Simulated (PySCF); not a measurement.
## GW calculation of C2H3Sn

The run: GW calculation of C2H3Sn, multiplicity 2, SMILES C#[C][SnH2]. Method and program: G0W0 (BLYP)/ccECP-cc-pVDZ, UKS, core potentials ccecp (PySCF 2.14.0).

The geometry comes from this level: PBE0-D4/def2-TZVP.

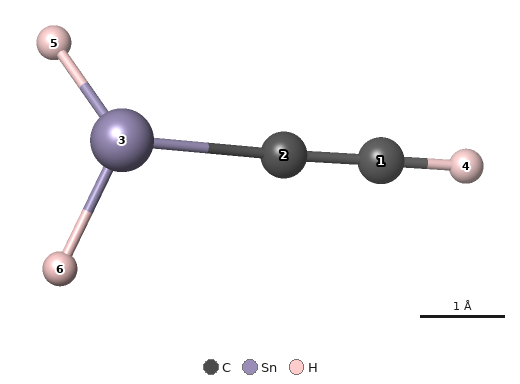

Fig. 1: The structure (ball-and-stick view, seen at a tilt; atoms are numbered from 1 in the order of the input). Sticks mark near contacts.

### The input (job.py)
```python
# C#[C][SnH2]
from pyscf import gto, dft
from pyscf.gw.ugw_ac import UGWAC

system = gto.M(
    atom='''
C     -0.393100    -1.830000    -0.172100
C     -0.048400    -0.680100    -0.027600
Sn     0.721100     1.225200     0.300000
H     -0.716000    -2.837100    -0.307900
H      0.813900     2.019800    -1.216100
H     -0.335600     2.038000     1.377700
''',
    ecp='ccecp',
    verbose=3,
    basis='ccecp-cc-pvdz',
    max_memory=1860,
    spin=1,
)

mf = dft.UKS(system, xc='blyp')
mf.grids.level = 4
mf.conv_tol = 1e-10
mf.kernel()
if not mf.converged:
    mf = mf.newton().run(mf.mo_coeff, mf.mo_occ)

e_tot = mf.e_tot
print('E(%s) = %.9f' % ('BLYP', e_tot))

nocc = system.nelec[0]
orbs = list(range(max(0, nocc - 2), min(system.nao, nocc + 2)))
mygw = UGWAC(mf)
mygw.orbs = orbs
mygw.kernel()
for s in range(2):
    print('spin', s)
    for p in orbs:
        print('%4d %12.4f %12.4f' % (p + 1, mf.mo_energy[s][p] * 27.211386, mygw.mo_energy[s][p] * 27.211386))
```

Launch command:
```bash
OMP_NUM_THREADS=1 python job.py
```

### The program's output
```
WARN: HOMO -0.193397525843438 >= LUMO -0.193397525843438

converged SCF energy = -16.3610837567236  <S^2> = 0.75225747  2S+1 = 2.0022562
E(BLYP) = -16.361083757

WARN: Even tempered Gaussians are generated as DF auxbasis for  C H Sn

WARN: GW QP energies may not be sorted from min to max

spin 0
   7      -6.5903      -9.2963
   8      -5.0096      -7.4930
   9      -0.3509       2.5346
  10      -0.2207       2.4228
spin 1
   7      -6.5470      -9.1714
   8      -3.7323      -1.2153
   9      -0.2157       2.7653
  10       0.0613       2.7865
```

### Summary

- outcome: converged
- total energy: −16.361084 hartree
- basis functions: 54
- ⟨S²⟩: 0.752
- dipole moment: 0.36 D
- hardware: 1 thread of Intel Xeon (Sapphire Rapids), 64 GiB of memory available, shared host
- wall time: 15 s
- peak memory: 0.33 GiB
